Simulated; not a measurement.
The neptunium ion Np³³⁺; electrons: [Xe] 4f4 6s2 (high spin). The calculation used the in-house radial solver at this level: scalar-relativistic Kohn-Sham, PBE, spin-polarised, spherical densities, point nucleus.

Wanted: the radial spin density.

The curve integrates to 4 unpaired electrons, held by 4f (+4). Its largest value, 15.1 electrons/bohr, lies near r = 0.26 bohr. Regions of the opposite sign hold 0.0045 electrons in all, from the polarisation of filled shells.

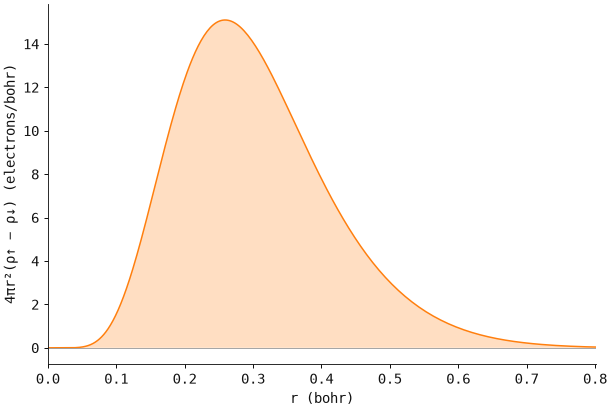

Timing: the run behind this took 0.19 s on one thread (processor not recorded).
